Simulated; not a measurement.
# From contact to tunnelling in a linear Pt chain, part 2 of 4

Wanted: the passage from contact to tunnelling in a linear Pt chain.

DFT PBE, plane waves, PAW; relaxation of a chain's period (the session's first sound run).

So far. Step 2 (The relaxed wire): The cell's length comes to 2.352 Å with no moment.

### 3. The wire at its relaxed period

This step: DFT PBE, plane waves, PAW; channels and complex bands of a perfect chain.

At the relaxed period the Bloch states of the perfect chain are found at each energy: those that move forward count the open channels, and those that decay describe how a disturbance dies away inside the wire itself. An energy step of 0.035 eV is under the 0.039 eV that the program asks for its thermal average at 300 K.

Contents of input.yaml:

```yaml
crystal:
  lattice:
    - [7.5, 0.0, 0.0]
    - [0.0, 7.5, 0.0]
    - [0.0, 0.0, 2.3515161838]
  atoms:
    - { symbol: Pt, position: [0.5, 0.5, 0.0] }
kpoints:
  mp_grid: { grid: [1, 1, 35] }
scf:
  occupations: { method: fermi_dirac, width: 0.05 }
hamiltonian:
  xc: pbe
output:
  transmission:
    e_range: [-2, 2]
    de: 0.035
    kmesh: [1, 1]
    reduced_basis: true
    leads: [[0, 0]]
```

Command:

```sh
> dft run input.yaml --threads 4 --pin off --max-ram 8192MiB --backend cpu --events-out ev --progress --plain --runs-dir out
```

Numbers of over 12 decimals in the logs are rounded to 6 here.

Output:

```text
[...]
Crystal: 1 atoms, lattice volume = 132.273 Å³
Basis set: ecut = 420 eV, 2583 PW (Γ)
Bands: 13, of which v1, the nominal top of the filled ones, is band 9 counted from 1 (8 counted from 0)
Symmetry: 16 space group operations
[...]
k-points: 18 of 35
[...]
SCF iter   1: F=—  HF=-12520.418131 eV  |F-HF|=—  |Δ(HF+E_count)|=         —  Δρ=6.11e-3  dr2=2.49e-2  ethr=1.77e-3  ⟨swp⟩=5.9  Hψ=1342  notcnv=0
[...]
SCF iter   6: F=-12520.422382 eV  HF=-12520.422382 eV  |F-HF|=4.77e-9  |Δ(HF+E_count)|=   2.02e-7  Δρ=2.83e-6  dr2=1.14e-8  ethr=5.56e-10  ⟨swp⟩=3.6  Hψ=888  notcnv=0
SCF 1 converged in 6 iterations: F = -12520.422382 eV  dr2 = 1.14e-8
[...]
transmission: 3 of 18 steps passed
transmission: 6 of 18 steps passed
[...]
transmission: 18 of 18 steps passed
SCF converged after 6 iterations
Free energy (F): -12520.422382 eV
[...]
Internal energy: -12520.413463 eV  (E = F + TS)
E sigma→0 (E₀):  -12520.417922 eV
Entropy (-TS):   -0.008919 eV (-8.919 meV/atom)
Fermi energy:    -2.840839 eV
[...]
--- Band table (eV; the first three rows and the last of 18) ---
  k-point 0: bands = [... 5 lower, -4.5981, -4.4214, -4.4169, -1.9182, -1.9182, 0.7722, 0.7722, 2.7580]
  k-point 1: bands = [... 5 lower, -4.5822, -4.4132, -4.4087, -2.0100, -2.0100, 0.8471, 0.8471, 2.7793]
  k-point 2: bands = [... 5 lower, -4.5347, -4.3887, -4.3844, -2.2584, -2.2584, 1.0470, 1.0470, 2.8434]
  k-point 17: bands = [... 5 lower, -6.9698, -3.2877, -3.2868, -2.4869, 2.2821, 6.5240, 7.5659, 7.5659]
--- Transmission ---
  basis      : 497 plane waves across, 3 finite elements along
  points     : 1, standing for a mesh of 1 x 1
  filling    : by the input's occupations and mesh, since the crystals that have channels conduct as metals do. If one of these is a semiconductor, that mesh has misplaced its level
  energies   : 115 from -2.000000 to 1.990000 eV about the Fermi level, 0.035000 eV apart; the leads are filled to 0.000000 eV, and channels, transmission and decay are at -0.005000 eV
  crystal 0  : Pt1, at the sites [0, 0], period 2.3515 Å: whole cells are its period
    offset         : up to 0.0000 Å between an atom of the period and one for which it stands
    filled         : 24.9 meV under the level at which it is neutral
    channels       : 4.000000e0 a spin
    conductance    : 5.5098e14 S/m² at 300 K; may be off by some 0.0 % by where its bands' edges are placed, 0.0 % from the distance to neutral
```

Run time: 5.3 s. Hardware: 4 threads of Intel Xeon Platinum 8488C (Sapphire Rapids), shared host; peak memory 0.55 GiB; 17 s of CPU time.

The column dr2 measures how far the density is from self-consistency, as an energy; F and HF (Harris–Foulkes) agree once it is small.

Numbers from this step:

- energy at zero smearing: -12520.4179 eV
- channels at the energy nearest the Fermi level, one spin: 4
- conductance of the lead as this run defines it: 4.000 G₀
- band gap: 0 eV

Table of open channels of the lead, one spin by energy, zero at the Fermi level:

| energy (eV) | open channels of the lead, one spin |
| --- | --- |
| -2.000 | 3 |
| -1.790 | 3 |
| -1.615 | 4 |
| -1.405 | 6 |
| -1.195 | 6 |
| -0.985 | 6 |
| -0.810 | 6 |
| -0.600 | 6 |
| -0.390 | 4 |
| -0.215 | 4 |
| -0.005 | 4 |
| 0.205 | 4 |
| 0.415 | 3 |
| 0.590 | 3 |
| 0.800 | 3 |
| 1.010 | 1 |
| 1.185 | 1 |
| 1.395 | 1 |
| 1.605 | 1 |
| 1.815 | 1 |

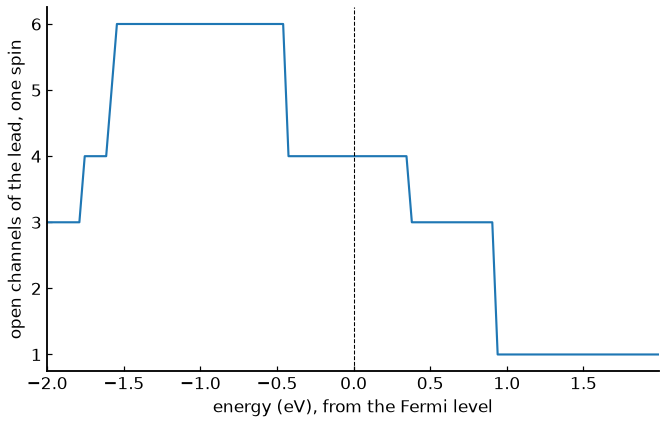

Open channels of the lead, one spin, plotted against energy.

The slowest values at each energy, most degenerate partners merged, listed up to 1.5 1/Å. The Im kz of the slowest decaying states by energy, zero at the Fermi level:

| energy (eV) | decay 1 (Å⁻¹) | decay 2 (Å⁻¹) | decay 3 (Å⁻¹) | decay 4 (Å⁻¹) |
| --- | --- | --- | --- | --- |
| -2.000 | 0.297 | 0.522 | 0.526 | 1.42 |
| -1.510 | 1.38 | 1.39 | - | - |
| -0.985 | 1.33 | 1.33 | 1.48 | - |
| -0.495 | 1.28 | 1.28 | 1.44 | - |
| -0.005 | 0.465 | 0.465 | 1.23 | 1.23 |
| 0.485 | 0.151 | 0.633 | 0.633 | 1.18 |
| 1.010 | 0.0724 | 0.335 | 0.745 | 0.745 |
| 1.500 | 0.170 | 0.429 | 0.818 | 0.818 |

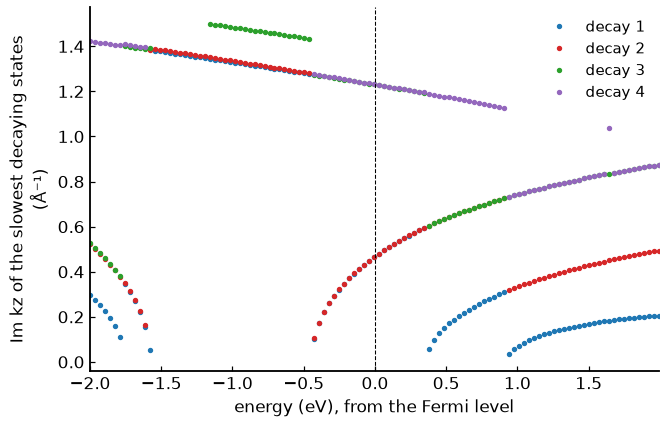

Im kz of the slowest decaying states against energy.

By hand: the program gives 5.5098 × 10^14 S/m² over the cell's cross-section of 56.25 Å² = 5.625 × 10^-19 m², so one cell conducts 3.099 × 10^-4 S. Divided by G0 = 2e²/h = 7.748 × 10^-5 S this is 4.00 G0, a resistance of 3.23 kΩ.

At the computed energy nearest the Fermi level there are 4 channels a spin, and the thermal average gives 4.00 G₀.

### 4. The open system, stretch of the bond -0.2 Å, k-mesh 1×1×5

This step: DFT PBE, plane waves, PAW; transmission of a junction in a chain.

System of this step: linear Pt chain. The cell holds 12 atoms: 12 Pt. Its edges and angles: a = 7.500 Å, b = 7.500 Å, c = 28.018 Å, α = 90.0°, β = 90.0°, γ = 90.0°. Vacuum lies along a and b. The structure's axis is c.

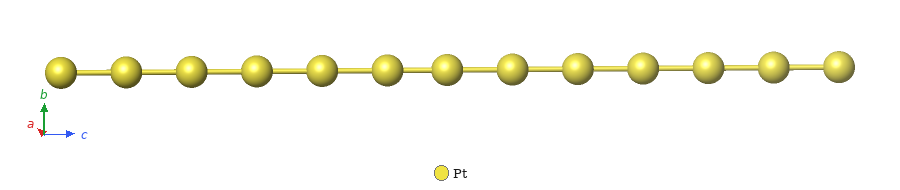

The cell of this step (platinum yellow). Some periodic images of atoms are drawn too.

The cell is now read as a scatterer between two semi-infinite leads, named by two sites one period apart. The scattering states in its self-consistent potential are matched to the leads' states at each energy. One point across is taken, as for a wire in vacuum.

Contents of input.yaml:

```yaml
crystal:
  lattice:
    - [7.5, 0.0, 0.0]
    - [0.0, 7.5, 0.0]
    - [0.0, 0.0, 28.0181942054]
  atoms:
    - { symbol: Pt, position: [0.5, 0.5, 0.0] }
    - { symbol: Pt, position: [0.5, 0.5, 0.083928185] }
    - { symbol: Pt, position: [0.5, 0.5, 0.16785637] }
    - { symbol: Pt, position: [0.5, 0.5, 0.251784555] }
    - { symbol: Pt, position: [0.5, 0.5, 0.33571274] }
    - { symbol: Pt, position: [0.5, 0.5, 0.419640924] }
    - { symbol: Pt, position: [0.5, 0.5, 0.496430891] }
    - { symbol: Pt, position: [0.5, 0.5, 0.580359076] }
    - { symbol: Pt, position: [0.5, 0.5, 0.66428726] }
    - { symbol: Pt, position: [0.5, 0.5, 0.748215445] }
    - { symbol: Pt, position: [0.5, 0.5, 0.83214363] }
    - { symbol: Pt, position: [0.5, 0.5, 0.916071815] }
kpoints:
  mp_grid: { grid: [1, 1, 5] }
scf:
  occupations: { method: fermi_dirac, width: 0.05 }
hamiltonian:
  xc: pbe
output:
  transmission:
    e_range: [-2, 2]
    de: 0.035
    kmesh: [1, 1]
    reduced_basis: true
    leads: [[11, 0]]
  dos: { projected: true, e_range: [-4, 3] }
  write_potential: true
  write_density: true
  volumetric_format: npy
```

Output:

```text
[...]
Crystal: 12 atoms, lattice volume = 1576.023 Å³
Basis set: ecut = 420 eV, 30805 PW (Γ)
Bands: 130, of which v1, the nominal top of the filled ones, is band 108 counted from 1 (107 counted from 0)
Symmetry: 16 space group operations
[...]
k-points: 3 of 5
[...]
SCF iter   1: F=—  HF=-150244.564464 eV  |F-HF|=—  |Δ(HF+E_count)|=         —  Δρ=6.83e-3  dr2=4.71e-1  ethr=1.77e-3  ⟨swp⟩=6.3  Hψ=1381  notcnv=0  defer=12
[...]
SCF iter   8: F=-150244.604493 eV  HF=-150244.604493 eV  |F-HF|=3.25e-8  |Δ(HF+E_count)|=   8.90e-8  Δρ=1.69e-6  dr2=6.38e-8  ethr=4.63e-11  ⟨swp⟩=24.7  Hψ=1395  notcnv=0
SCF 1 converged in 8 iterations: F = -150244.604493 eV  dr2 = 6.38e-8
[...]
transmission: 35 of 210 steps passed
transmission: 70 of 210 steps passed
[...]
transmission: 210 of 210 steps passed
WARN: The output density's exchange-correlation potential varies sharply where the density is thin. Do not read a vacuum level from v_tot or v_xc, or from such a field of the output density. On a cell that repeats whose density bears no net charge and no dipole along the vacuum's axis use v_es (v_loc + v_h of the components); under efield.dipole_correction with no amplitude use v_es + v_field, which holds any externa [...]
SCF converged after 8 iterations
Free energy (F): -150244.604493 eV
[...]
Internal energy: -150244.461576 eV  (E = F + TS)
E sigma→0 (E₀):  -150244.533035 eV
Entropy (-TS):   -0.142917 eV (-11.910 meV/atom)
Fermi energy:    -2.740857 eV
[...]
--- Band table (eV) ---
  k-point 0: bands = [... 104 lower, -3.2230, -3.2222, -2.6732, -2.6537, -2.5248, -2.5248, -2.4607, -2.4607, ... 18 higher]
  k-point 1: bands = [... 104 lower, -3.2248, -3.1622, -2.7823, -2.7342, -2.7342, -2.5665, -2.4060, -2.3259, ... 18 higher]
  k-point 2: bands = [... 104 lower, -3.1017, -2.9831, -2.9831, -2.9408, -2.9222, -2.6706, -2.4926, -2.4308, ... 18 higher]
--- Transmission ---
  basis      : 497 plane waves across, 35 finite elements along
  points     : 1, standing for a mesh of 1 x 1
[...]
crystal 0  : Pt1, at the sites [11, 0], period 2.3515 Å, over 28.22 Å; its Hamiltonian steps by up to 1.6 meV
[...]
filled         : 8.7 meV over the level at which it is neutral
    channels       : 4.000000e0 a spin
[...]
junction   : crystal 0 to crystal 0, -0.48 to 25.19 Å
    transmission   : 3.926124e0 a spin
    error estimate : 7.083463e-4 a spin from the reduction of the transverse basis, at the most 3.583371e-3 at -0.495000 eV
    conductance    : 5.4075e14 S/m² at 300 K (5.4075e14 on every other energy)
    error estimate : 0.0 % from the energy spacing and 0.0 % from band edges of the leads and from resonances (wavevectors taken as independent; lower de), 0.0 % from the reduction of the transverse basis, 0.0 % from the steps of its leads' Hamiltonians or their offsets (lay more layers), 0.0 % from the distance to neutral
    resistance     : 3.4354e-5 Ω µm² beyond half of each lead's own
```

It took 45 s on 4 threads; peak memory 2.9 GiB; 2.7 min of CPU time.

This step gave:

```yaml
energy_at_zero_smearing: -150244.5330 eV
transmission_at_the_energy_nearest_the_fermi_level_one_spin: 3.926
step_of_the_lead_s_hamiltonian: 1.6 meV
conductance_of_the_junction: 3.926 G₀
```

The transmission, one spin by energy, zero at the Fermi level:

| energy (eV) | transmission, one spin |
| --- | --- |
| -2.0000 | 2.66 |
| -1.7550 | 2.94 |
| -1.5100 | 4.37 |
| -1.2650 | 5.61 |
| -1.0550 | 5.75 |
| -0.9850 | 5.74 |
| -0.7400 | 5.27 |
| -0.4950 | 4.60 |
| -0.2500 | 3.90 |
| -0.0050 | 3.93 |
| 0.2400 | 3.90 |
| 0.4850 | 2.92 |
| 0.7650 | 2.73 |
| 1.0100 | 1.000 |
| 1.2550 | 1.000 |
| 1.5000 | 1.000 |
| 1.7450 | 1.000 |

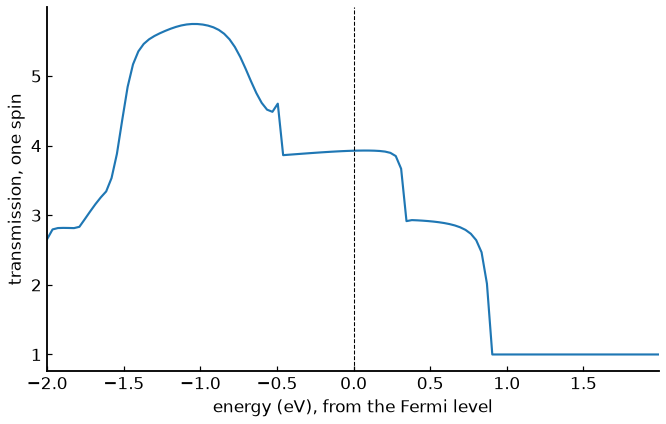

Transmission, one spin against energy.

The open channels of the lead, one spin by energy, zero at the Fermi level:

| energy (eV) | open channels of the lead, one spin |
| --- | --- |
| -2.000 | 3 |
| -1.510 | 6 |
| -0.985 | 6 |
| -0.495 | 6 |
| -0.005 | 4 |
| 0.485 | 3 |
| 1.010 | 1 |
| 1.500 | 1 |

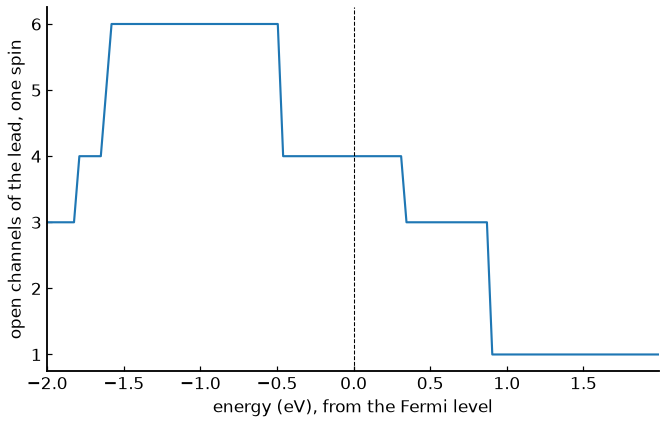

Open channels of the lead, one spin, plotted against energy.

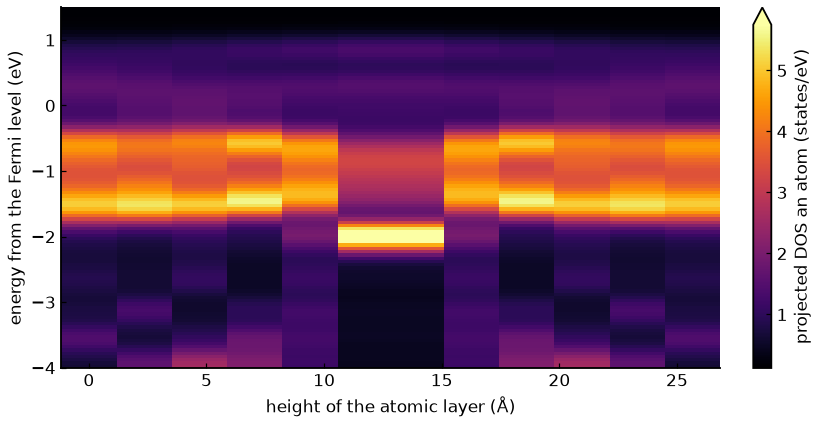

Projected DOS an atom over height of the atomic layer and energy from the Fermi level. Layers: Pt Pt Pt Pt Pt Pt Pt Pt Pt Pt Pt Pt (hydrogen named only where alone); broadened by a Gaussian of 0.15 eV, since few k-points sample the long cell.

By hand: the program gives 5.4075 × 10^14 S/m² over the cell's cross-section of 56.25 Å² = 5.625 × 10^-19 m², so one cell conducts 3.042 × 10^-4 S. Divided by G0 = 2e²/h = 7.748 × 10^-5 S this is 3.93 G0, a resistance of 3.29 kΩ.

The conductance is 3.93 G₀, with 4 channels a spin open in the lead. The lead's Hamiltonian steps by 1.6 meV, which the program lets pass, though it counts in the error estimate.

### 5. Transmission between the leads, stretch of the bond 0.3 Å, k-mesh 1×1×5

The bond is now opened by 0.3 Å, the other bonds kept.

The cell differs from the one that the last finished run ended in (c 28.018 → 28.518 Å).

input.yaml, the sections that differ from step 4:

```yaml
crystal:
  lattice:
    - [7.5, 0.0, 0.0]
    - [0.0, 7.5, 0.0]
    - [0.0, 0.0, 28.5181942054]
  atoms:
    - { symbol: Pt, position: [0.5, 0.5, 0.0] }
    - { symbol: Pt, position: [0.5, 0.5, 0.0824567] }
    - { symbol: Pt, position: [0.5, 0.5, 0.1649134] }
    - { symbol: Pt, position: [0.5, 0.5, 0.2473701] }
    - { symbol: Pt, position: [0.5, 0.5, 0.3298268] }
    - { symbol: Pt, position: [0.5, 0.5, 0.4122835] }
    - { symbol: Pt, position: [0.5, 0.5, 0.5052598] }
    - { symbol: Pt, position: [0.5, 0.5, 0.5877165] }
    - { symbol: Pt, position: [0.5, 0.5, 0.6701732] }
    - { symbol: Pt, position: [0.5, 0.5, 0.7526299] }
    - { symbol: Pt, position: [0.5, 0.5, 0.8350866] }
    - { symbol: Pt, position: [0.5, 0.5, 0.9175433] }
# kpoints, scf, hamiltonian, output: as in step 4
```

Output:

```text
[...]
Crystal: 12 atoms, lattice volume = 1604.148 Å³
Basis set: ecut = 420 eV, 31391 PW (Γ)
Bands: 130, of which v1, the nominal top of the filled ones, is band 108 counted from 1 (107 counted from 0)
Symmetry: 16 space group operations
[...]
k-points: 3 of 5
[...]
SCF iter   1: F=—  HF=-150244.633963 eV  |F-HF|=—  |Δ(HF+E_count)|=         —  Δρ=6.37e-3  dr2=1.26e0  ethr=1.77e-3  ⟨swp⟩=6.0  Hψ=1401  notcnv=0  defer=9
[...]
SCF iter  10: F=-150244.648428 eV  HF=-150244.648428 eV  |F-HF|=1.34e-8  |Δ(HF+E_count)|=   1.58e-8  Δρ=7.30e-7  dr2=1.73e-8  ethr=4.63e-11  ⟨swp⟩=4.0  Hψ=769  notcnv=0
SCF 1 converged in 10 iterations: F = -150244.648428 eV  dr2 = 1.73e-8
[...]
transmission: 36 of 216 steps passed
transmission: 72 of 216 steps passed
[...]
transmission: 216 of 216 steps passed
[...]
SCF converged after 10 iterations
Free energy (F): -150244.648428 eV
[...]
Internal energy: -150244.494262 eV  (E = F + TS)
E sigma→0 (E₀):  -150244.571345 eV
Entropy (-TS):   -0.154166 eV (-12.847 meV/atom)
Fermi energy:    -2.847986 eV
[...]
--- Band table (eV) ---
  k-point 0: bands = [... 104 lower, -3.2791, -3.2780, -2.8038, -2.7618, -2.6729, -2.6729, -2.5717, -2.5717, ... 18 higher]
  k-point 1: bands = [... 104 lower, -3.2794, -3.2077, -2.8923, -2.8422, -2.8422, -2.6934, -2.5410, -2.4424, ... 18 higher]
  k-point 2: bands = [... 104 lower, -3.1991, -3.0576, -3.0576, -3.0274, -2.9983, -2.7563, -2.6301, -2.5634, ... 18 higher]
--- Transmission ---
  basis      : 497 plane waves across, 36 finite elements along
  points     : 1, standing for a mesh of 1 x 1
[...]
filled         : 12.5 meV under the level at which it is neutral
    channels       : 4.000000e0 a spin
[...]
junction   : crystal 0 to crystal 0, -0.48 to 25.69 Å
    transmission   : 3.725623e0 a spin
[...]
conductance    : 5.1301e14 S/m² at 300 K (5.1301e14 on every other energy)
[...]
resistance     : 1.3436e-4 Ω µm² beyond half of each lead's own
```

It took 32 s on 4 threads; peak memory 2.9 GiB.

This step gave:

```
energy at zero smearing                                      : -150244.5713 eV
transmission at the energy nearest the Fermi level, one spin : 3.726
step of the lead's Hamiltonian                               : 4.2 meV
conductance of the junction                                  : 3.724 G₀
```

Table of transmission, one spin by energy, zero at the Fermi level:

| energy (eV) | transmission, one spin |
| --- | --- |
| -2.0000 | 2.21 |
| -1.7550 | 2.40 |
| -1.5100 | 2.65 |
| -1.2650 | 3.10 |
| -0.9850 | 3.71 |
| -0.7400 | 4.45 |
| -0.6000 | 5.37 |
| -0.4950 | 3.97 |
| -0.2500 | 3.60 |
| -0.0050 | 3.73 |
| 0.2400 | 3.58 |
| 0.4850 | 2.74 |
| 0.7650 | 2.28 |
| 1.0100 | 0.995 |
| 1.2550 | 0.995 |
| 1.5000 | 0.996 |
| 1.7450 | 0.996 |

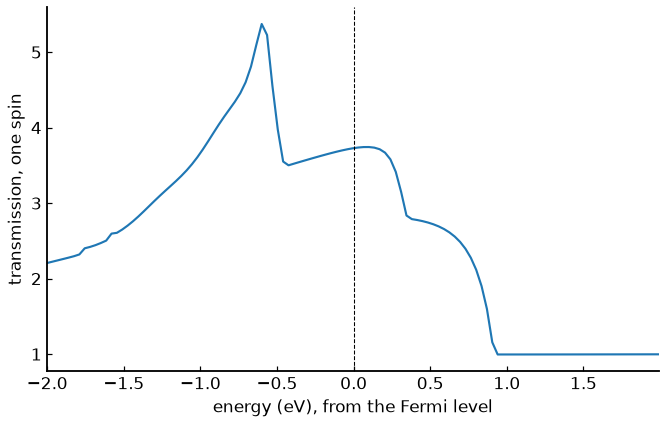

Transmission, one spin, plotted against energy.

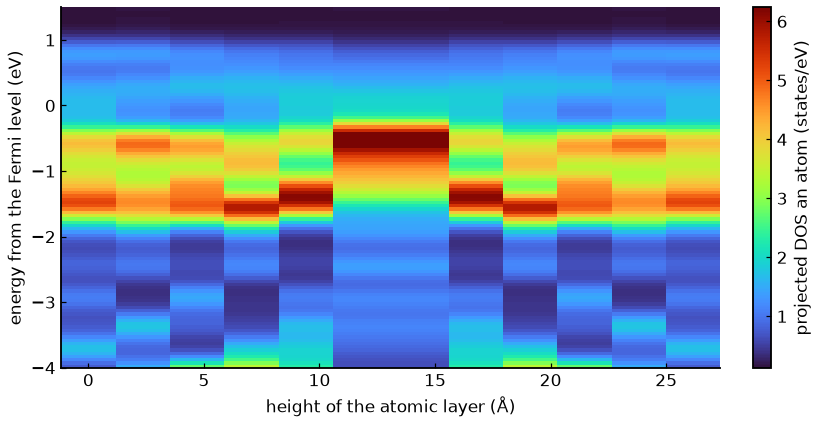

Projected DOS an atom over height of the atomic layer and energy from the Fermi level. Layers: Pt Pt Pt Pt Pt Pt Pt Pt Pt Pt Pt Pt (hydrogen named only where alone); broadened by a Gaussian of 0.15 eV, since few k-points sample the long cell.

The conductance is 3.72 G₀, with 4 channels a spin open in the lead. The conductance is 0.95 times that of the last run that gave one. The lead's Hamiltonian steps by 4.2 meV, which the program lets pass, though it counts in the error estimate.

[end of part 2 of 4]

[Logs are printed without paths, hosts, clocks, repeated set-up lines and the standing remarks that a program may print on its own settings, such as how far it seeks lower states.]

[Hosts, paths, dates, database ids (printed as entryN), source tags and the programs' standing remarks are cut or masked in the printed files.]
